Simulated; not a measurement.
# I on the Ti(0001) surface

I atoms on one face of a Ti(0001) slab of four planes, one for every four atoms of the outermost plane. The atoms were relaxed with PBE. Deeper planes are drawn paler.

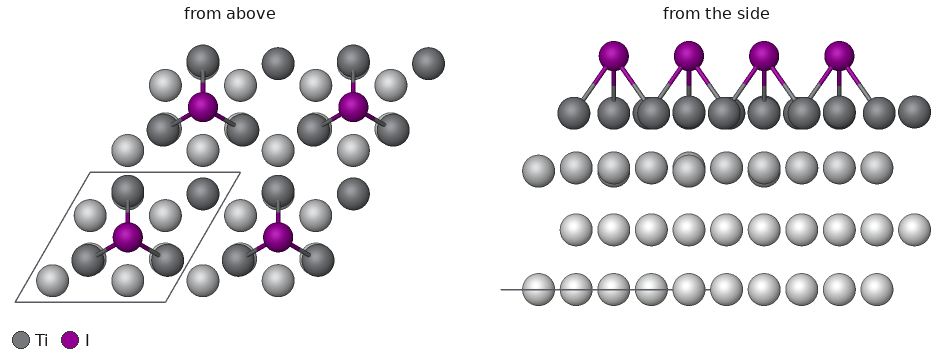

Each I sits in a hollow between three atoms, 2.23 Å above the outermost plane of Ti, with I–Ti distances of 2.88 Å. No atom of the second plane lies below it, which makes it the fcc hollow. Whether another site would be lower in energy isn't told by this run.

Measured cost: 1.7 min on 4 threads of Arm Neoverse V2, shared host (relaxation of atoms and DOS, PBE, Ti16I, 17 atoms, k-mesh 6×6×1, cutoff 420 eV).
